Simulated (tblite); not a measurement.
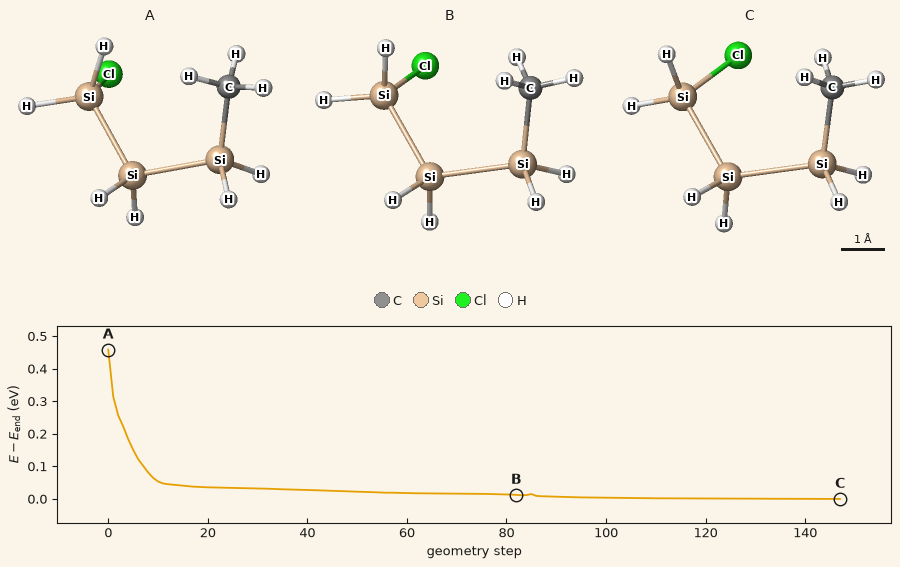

Frames of a relaxation of CH$_{9}$ClSi$_{3}$, marked on the history of the run. The picture is a ball-and-stick view, seen at a tilt.

Computed with GFN2-xTB geometry optimisation, gas phase (tblite). 

Q: What happens along the run?

A: After 147 geometry steps the energy has fallen by 0.459 eV. The Cl atom moves most after the best rigid fit: 1.09 Å. Largest moves by element: Cl 1.09 Å, H 0.99 Å, Si 0.22 Å, C 0.11 Å. Near-neighbour distances that change, for instance: Si–Si 2.215 → 2.320 Å, Si–Si 2.242 → 2.328 Å, Cl–Si 2.097 → 2.040 Å, C–Si 1.847 → 1.900 Å. Among the angles between lasting bonds that change: Si–Si–H 107.1° → 117.7°, H–Si–H 110.9° → 103.2°, Si–Si–H 104.6° → 111.5°. Among other motions, groups turn about Si–Si by about 40°. From step 0 to 82: an H atom moves most (0.63 Å), energy −0.446 eV. From step 82 to 147: the Cl atom moves most (0.58 Å), energy −0.013 eV.

```json
{"step": "0", "E − E(0), eV": "0.0000"}
{"step": "1", "E − E(0), eV": "-0.1445"}
{"step": "2", "E − E(0), eV": "-0.2020"}
{"step": "3", "E − E(0), eV": "-0.2359"}
{"step": "4", "E − E(0), eV": "-0.2747"}
{"step": "5", "E − E(0), eV": "-0.3076"}
{"step": "6", "E − E(0), eV": "-0.3363"}
{"step": "7", "E − E(0), eV": "-0.3566"}
{"step": "8", "E − E(0), eV": "-0.3771"}
{"step": "9", "E − E(0), eV": "-0.3938"}
{"step": "10", "E − E(0), eV": "-0.4050"}
{"step": "17", "E − E(0), eV": "-0.4209"}
{"step": "24", "E − E(0), eV": "-0.4244"}
{"step": "32", "E − E(0), eV": "-0.4273"}
{"step": "39", "E − E(0), eV": "-0.4308"}
{"step": "46", "E − E(0), eV": "-0.4343"}
{"step": "53", "E − E(0), eV": "-0.4379"}
{"step": "60", "E − E(0), eV": "-0.4406"}
{"step": "68", "E − E(0), eV": "-0.4420"}
{"step": "75", "E − E(0), eV": "-0.4429"}
{"step": "82", "E − E(0), eV": "-0.4462"}
{"step": "89", "E − E(0), eV": "-0.4515"}
{"step": "97", "E − E(0), eV": "-0.4543"}
{"step": "104", "E − E(0), eV": "-0.4556"}
{"step": "111", "E − E(0), eV": "-0.4568"}
{"step": "118", "E − E(0), eV": "-0.4571"}
{"step": "125", "E − E(0), eV": "-0.4575"}
{"step": "133", "E − E(0), eV": "-0.4581"}
{"step": "140", "E − E(0), eV": "-0.4585"}
{"step": "147", "E − E(0), eV": "-0.4587"}
```

Time and hardware: a run of the GFN2-xTB geometry optimisation behind this (14 atoms in its input) took 0.98 s (wall time) on one thread of Arm Neoverse V2, with a peak memory of 0.18 GiB. The host was shared with other jobs.
